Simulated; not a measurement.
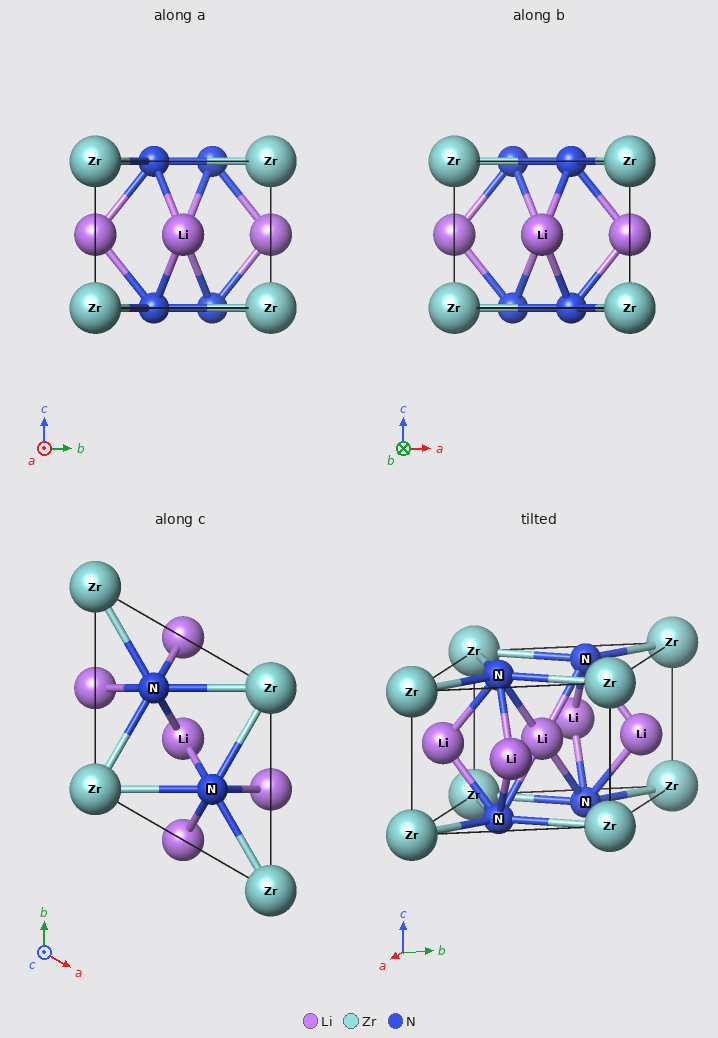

This ball-and-stick model is shown along the a axis, along the b axis, along the c axis and slightly off an axis. The parallelepiped is the conventional unit cell.

Lattice parameters: a = 4.499 Å, b = 4.499 Å, c = 3.256 Å, α = 90.00°, β = 90.00°, γ = 120.00°. Put a along x and b in the xy plane.

Q: From the views, write a POSCAR file.

A:
```
Li Zr N
1.0
     4.499    0.000    0.000
    -2.249    3.896    0.000
     0.000    0.000    3.256
Li Zr N
3 1 2
Direct
  0.5000 0.0000 0.5000
  0.5000 0.5000 0.5000
  0.0000 0.5000 0.5000
  0.0000 0.0000 0.0000
  0.3333 0.6667 0.0000
  0.6667 0.3333 0.0000
```

The structure was taken from a structure type filled with these elements by a generator (whether the compound takes this form wasn't checked). Earlier steps of the study, as a rule a relaxation of our own, may have changed the cell and positions, so they can lie some per cent off the listed ones. It went into a calculation with the program.

Cost: the PBE single point behind this (6 atoms in its input) took 27 s of wall time on one thread of Intel Xeon at 2.5 GHz (Skylake/Cascade Lake), with a peak memory of 0.4 GiB. The host was shared, so the time is rough. The program was a development build.
